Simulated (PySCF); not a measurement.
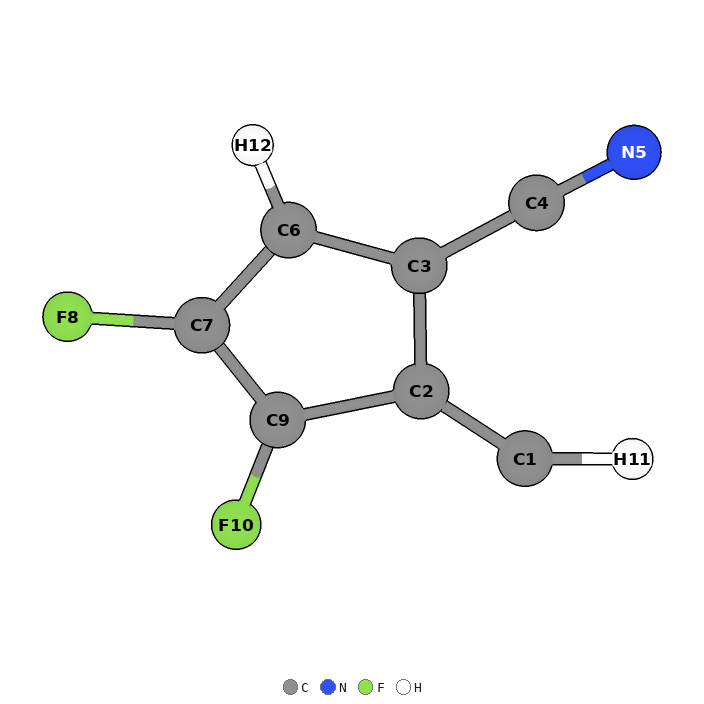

The species is neutral and a spin doublet. The computed structure is the end point of a GFN2-xTB optimisation. No frequency run is at hand to confirm it as a minimum. Method: UKS B3LYP, pcH-1 on C F H N, non-relativistic (PySCF 2.14.0). Fermi-contact and spin-dipolar terms alone, no spin-orbit part.

Question: Which nucleus has the largest dipolar (anisotropic) hyperfine coupling?

Answer: 13C at C1: principal values −88.4, −60.2, 148.6 MHz.

List the isotropic and dipolar parts for the nuclei with the largest dipolar parts, one of each equivalent set.

```
atom  isotope  a_iso (MHz)   dipolar part (MHz)
  C1      13C        299.5  −88.4, −60.2, 148.6
 H11       1H         15.1    −34.4, −8.6, 43.0
  F8      19F          0.1     −22.9, 6.3, 16.7
  C2      13C        −19.1     −18.6, 1.6, 16.9
  C3      13C         85.6     −8.9, −5.7, 14.7
  C9      13C         52.6      −6.1, −2.4, 8.5
  C6      13C         −0.2       −7.4, 2.3, 5.1
  C7      13C         −2.7       −6.1, 2.5, 3.6
```

The PySCF run behind this (12 atoms in its input) needed 71 s on one thread of Arm Neoverse V2, with a peak memory of 1 GiB. The host was shared with other jobs, which can slow a run.
